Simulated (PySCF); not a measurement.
**C7H16FNSi: density, localisation and related maps**

The calculation's input:

```
{"job": {"kind": "nmr", "xc": "PBE0", "basis": "pcSseg-1"}, "charge": 0, "multiplicity": 1}
C      3.751322    -0.444781    -0.326760
C      2.320896    -0.431054     0.190797
C      1.445354     0.633862    -0.469796
Si    -0.322384     0.682959     0.166989
N     -1.189093     1.883210    -0.732878
C     -2.619638     2.071814    -0.691722
C     -1.206667    -0.950309    -0.027177
C     -1.025356    -2.087179     0.971463
C     -2.305639    -1.351260     0.906422
F     -3.382219    -1.983787     0.372678
H      3.779171    -0.640343    -1.410915
H      4.246946     0.524366    -0.154671
H      4.355882    -1.221044     0.167427
H      2.328376    -0.276627     1.284337
H      1.866502    -1.425035     0.036476
H      1.898200     1.632728    -0.326966
H      1.406885     0.474777    -1.562480
H     -0.281898     0.917827     1.659634
H     -0.677134     2.714324    -1.007731
H     -2.992303     2.509992    -1.632850
H     -3.123321     1.099074    -0.578101
H     -2.970219     2.719144     0.136719
H     -1.383548    -1.284997    -1.056323
H     -1.028765    -3.102788     0.567475
H     -0.374239    -1.939249     1.838709
H     -2.597673    -0.687047     1.728126
```

Run with:

```sh
OMP_NUM_THREADS=1 python probes_run.py task.json out
```

Geometry: PBE0-D3(BJ)/def2-SVP.

Level of theory: PBE0/pcSseg-1, SCF density, gas phase, non-relativistic (PySCF).

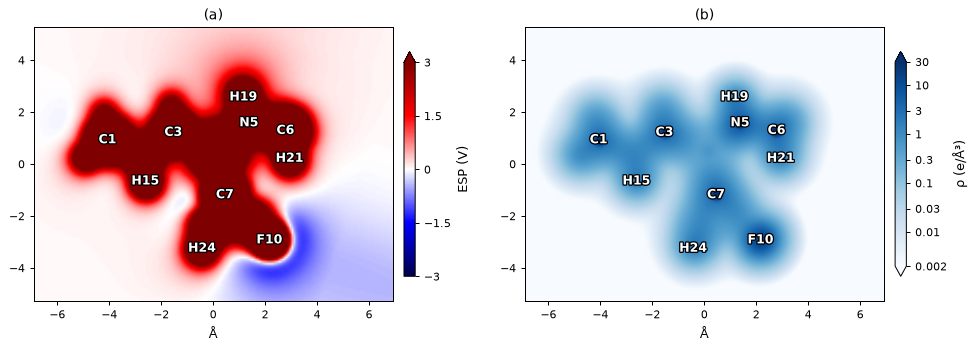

Figure 1. (a) electrostatic potential; (b) electron density on the plane of atoms C6, N5 and H19.

Question: Read the bonding off the picture.

Answer: The section cuts through C, N, F and H sites. C–N (1.44 Å): ρ is about 1.9 e/Å³ halfway. N–H (1.01 Å): the density is about 2.8 e/Å³ at the midpoint. In this plane, outside the dense part of the molecule, the potential is most negative (−1.2 V) near F10.

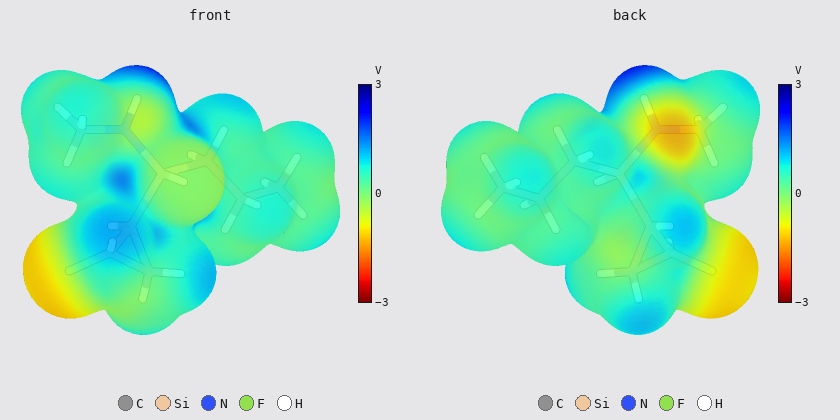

Figure 2. The molecular electrostatic potential painted on the density surface at 0.004 e/bohr³, seen from the front and from behind; the colour scale runs from red (negative) to blue (positive).

Question: Where is the surface potential most negative and most positive?

Answer: The most negative region (about −1.3 V) lies over N5, the most positive (about +2.0 V) over H19. N5 is a likely acceptor of a hydrogen bond.

Run time: the PBE0/pcSseg-1 NMR shielding run behind this (26 atoms in its input) took 2.4 min of wall time on one thread of Arm Neoverse N1, with a peak memory of 1.3 GiB. The host was shared with other jobs, which can slow a run.
